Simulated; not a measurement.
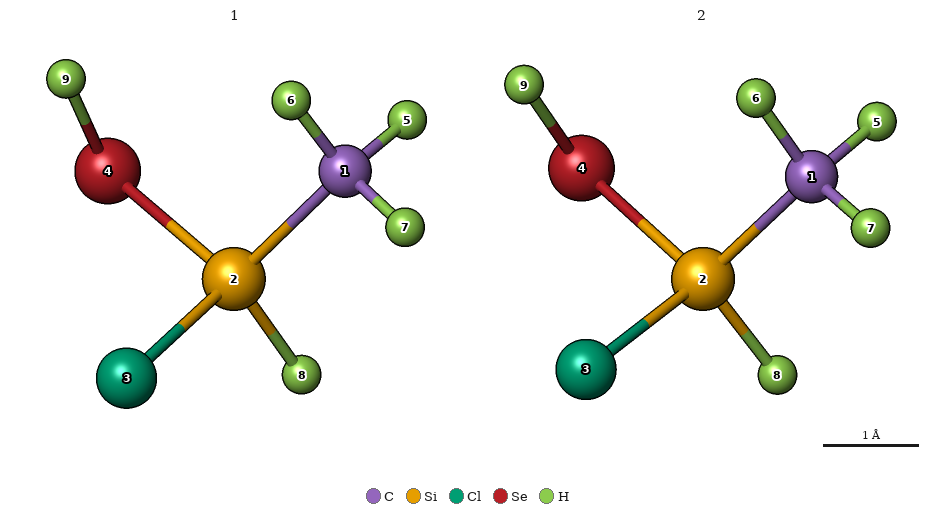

Two geometries of CH$_{5}$ClSeSi (coarse preliminary run), drawn at one scale. One is the start of a relaxation, the other its converged end. The picture is a ball-and-stick view, seen at a tilt.

These are results of RKS PBE-D4/def2-SVP, not measurements. Set-up: force threshold 0.03 eV/Å; at most 200 steps.

> Which one is relaxed?

Structure 1 is the relaxed one. The start comes from a force field. H9 moves most after the best rigid fit: 0.17 Å. By element the largest moves are H 0.17 Å, Cl 0.16 Å, Se 0.10 Å, C 0.07 Å, Si 0.04 Å. Near-neighbour distances that change, for instance: Si2–Se4 2.221 → 2.294 Å, C1–Si2 1.820 → 1.877 Å, C1–H6 1.165 → 1.108 Å, Se4–H9 1.542 → 1.487 Å. Among the angles between lasting bonds that change: Se4–Si2–H8 111.8° → 103.9°, C1–Si2–H8 108.5° → 113.0°, H5–C1–H6 104.6° → 108.7°. After 6 geometry steps the energy has fallen by 25.0 kJ/mol. Largest force component: 2.1 eV/Å at the start, 0.017 eV/Å at the end.

Time and hardware: the run behind this (9 atoms in its input) needed 5.5 s (wall time) on 4 threads of Intel Xeon Platinum 8581C. The command was `dft run in.yaml --threads 4 --pin off --events-out ev --progress --plain --max-ram 10444MiB`. The host was shared, and the program was a development build.
